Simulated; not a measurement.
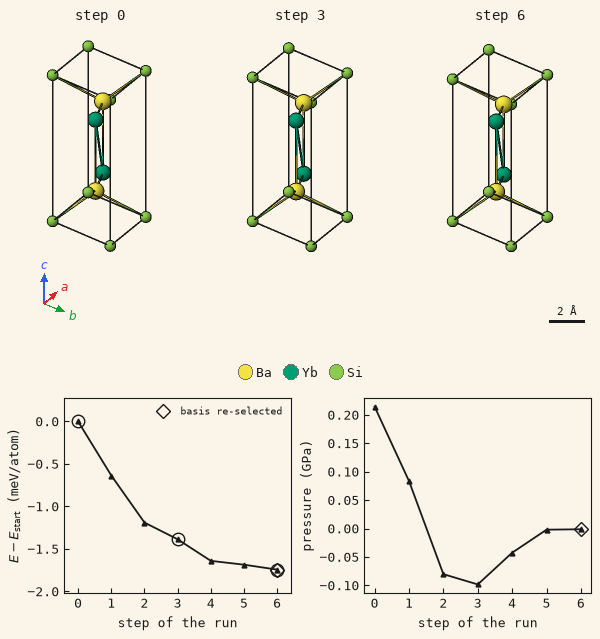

Frames of a relaxation of crystalline Ba2Yb2Si (a generated structure, set up in P-3m1), marked on the history of the run. Style: ball-and-stick. Shown: the cell of the calculation, from a free direction.

Theory: DFT PBE, scalar-relativistic, plane waves, PAW. Set-up: plane-wave cutoff 420 eV; k-point mesh 12 × 12 × 4; occupations gaussian; smearing width 0.1 eV; no spin polarisation; cell and atoms relaxed; force threshold 0.01 eV/Å; at most 80 steps.

**Describe the path.**

Over 5 accepted moves (6 points after the start) the energy falls by 1.7 meV per atom. The largest force component goes from 0.017 to 0.0018 eV/Å. Pressure: 0.21 GPa at the start and 0.00 GPa at the end. At 1 point the geometry stayed and the basis and grid were re-selected for the new cell (energy shift of 0.1 meV per atom at most each time). The largest moves relative to the cell, 0.029 Å, are those of Yb atoms. By element the largest moves are Yb 0.029 Å, Ba 0.026 Å. Si stays in place. Cell: a = b 5.383 → 5.472 Å (+1.7 %), c 8.866 → 8.619 Å (−2.8 %). Volume +0.5 %. Near-neighbour distances that change, for instance: Ba–Yb 4.540 → 4.359 Å, Ba–Yb 4.325 → 4.261 Å, Yb–Yb 3.763 → 3.805 Å, Ba–Si 3.320 → 3.349 Å. The space group stays P-3m1 (No. 164). From step 0 to 3: Ba atoms move most (0.02 Å), volume +1.5 %, energy −1.4 meV per atom. From step 3 to 6: volume −1.0 %, energy −0.4 meV per atom.

| step | E − E(0), meV/atom | largest force component, eV/Å | pressure, GPa | volume, Å³/atom | note |
| --- | --- | --- | --- | --- | --- |
| 0 | 0.00 | 0.0168 | 0.21 | 44.500 |  |
| 1 | -0.64 | 0.0155 | 0.08 | 44.824 |  |
| 2 | -1.19 | 0.0117 | -0.08 | 45.224 |  |
| 3 | -1.39 | 0.0051 | -0.10 | 45.167 |  |
| 4 | -1.64 | 0.0037 | -0.04 | 44.822 |  |
| 5 | -1.68 | 0.0017 | 0.00 | 44.706 |  |
| 6 | -1.74 | 0.0018 | 0.00 | 44.706 | same geometry, new basis |

Limits of the set-up: 4f states are treated without a Hubbard U.

The PBE cell relaxation behind this (5 atoms in its input) took 5.1 min of wall time on one thread of Arm Neoverse V2, with a peak memory of 0.8 GiB. Command: `dft run input.yaml --threads 1 --pin off --max-ram 2560MiB --backend cpu --events-out ev --progress --plain --runs-dir out`. The host was shared, and the program was a development build.
